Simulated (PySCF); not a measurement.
**C$_{5}$H$_{5}$BF$_{2}$S$_{2}$ (SMILES CSc1ccc(B(F)F)s1): density, localisation and related maps**

```xyz
15

C    -2.9581    0.9871    0.3762
S    -2.4993   -0.6564   -0.1995
C    -0.7618   -0.5765   -0.1468
C     0.0873   -1.6170   -0.4908
C     1.4431   -1.2615   -0.3551
C     1.6456    0.0336    0.0893
B     2.9725    0.7426    0.3484
F     4.1254    0.1264    0.1396
F     3.0227    1.9888    0.7924
S     0.1223    0.8201    0.3396
H    -4.0559    1.0105    0.3818
H    -2.5885    1.1689    1.3963
H    -2.5850    1.7666   -0.3043
H    -0.2699   -2.5914   -0.8251
H     2.2740   -1.9343   -0.5750
```

Geometry: PBE0-D3(BJ)/def2-SVP.

Theory: PySCF, CAM-B3LYP/def2-SVPD, SCF density, gas phase.

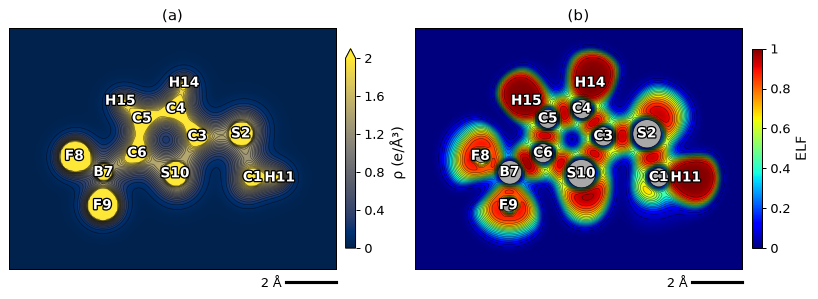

Figure 1. (a) electron density; (b) electron localisation function on the plane of atoms C3, C4 and H14. Grey discs cover the atomic cores in the ELF map.

Question: What does the map show?

Answer:
- The plane passes through C, S, B, F and H nuclei.
- B–F (1.32 Å): ρ at the midpoint is about 2.2 e/Å³; the ELF peaks at about 0.85 between the atoms (a polar covalent bond).
- C–C (1.38 Å): the density is about 2.1 e/Å³ at the midpoint; the ELF peaks at about 0.95 between the atoms (a covalent bond).
- C–B (1.53 Å): ρ at the midpoint is about 1.5 e/Å³; the ELF peaks at about 1 between the atoms: localised, covalent bonding.
- C–S (1.72 Å): ρ at the midpoint is about 1.5 e/Å³; the ELF peaks at about 0.90 between the atoms, as expected for localised, covalent bonding.
- C–H (1.09 Å): ρ is about 2 e/Å³ halfway; the ELF climbs to about 1 towards the hydrogen, as it does in any bond to H (a covalent bond by its length).
- The ELF also peaks beside F9, S10, F8 and S2, away from the bonds: lone-pair regions.

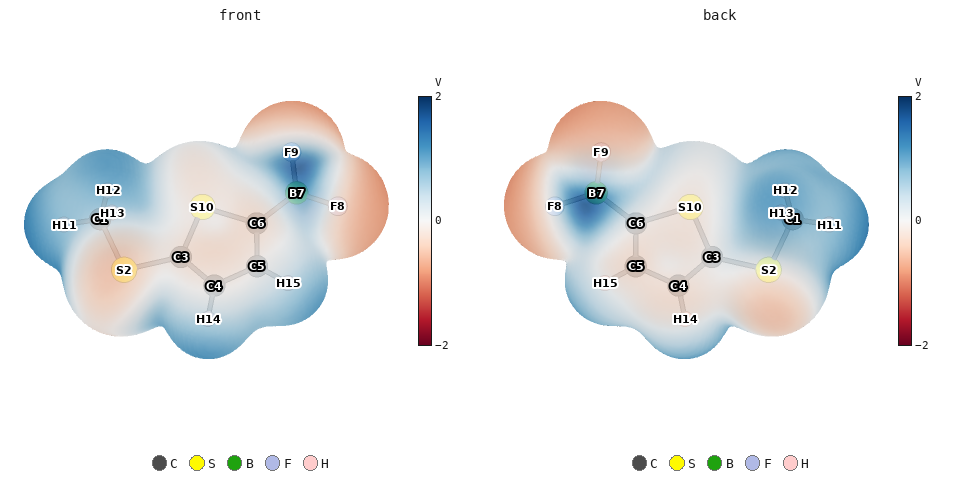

Figure 2. The molecular electrostatic potential painted on the density surface at 0.002 e/bohr³, seen from the front and from behind; the colour scale runs from red (negative) to blue (positive).

Question: Describe the electrostatic potential map.

Answer: The most negative region (about −0.8 V) lies over F8 and F9, the most positive (about +1.6 V) over B7.

Question: How polar is the molecule by this calculation?

Answer: Its dipole moment is 2.80 D.

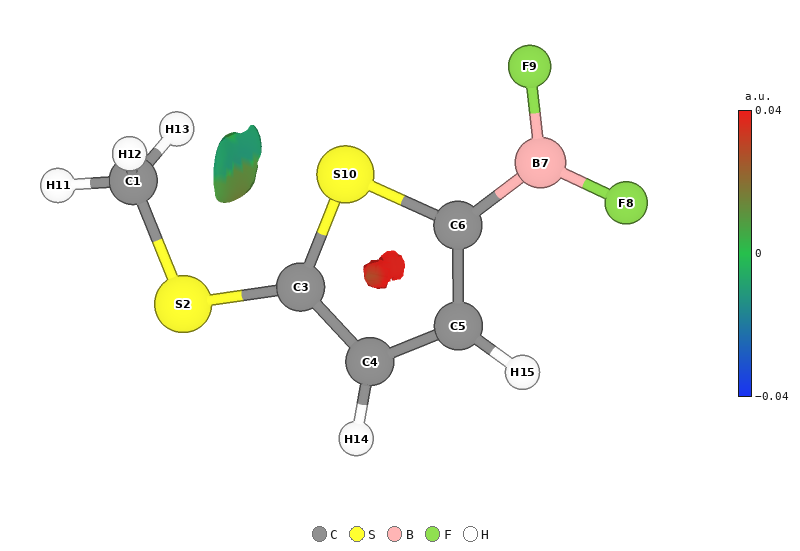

Figure 3. Non-covalent interaction (NCI) plot: the surface where the reduced density gradient is 0.5, for densities under 0.05 a.u., coloured by sign(λ₂)ρ; seen at a tilt.

Question: What holds or crowds the atoms apart from the covalent bonds?

Answer:
- Between S10 and C3 on one side and C1 and H13 on the other: a weak contact, attractive (blue-green) on one side and crowded (olive to red) on the other
- Inside the ring or cage of C3, C4, C5, C6 and S10: steric crowding (red)

The TDDFT CAM-B3LYP/def2-SVPD run behind this (15 atoms in its input) took 6.9 min of wall time on one thread of Arm Neoverse N1, with a peak memory of 1.5 GiB. The host was shared with other jobs.
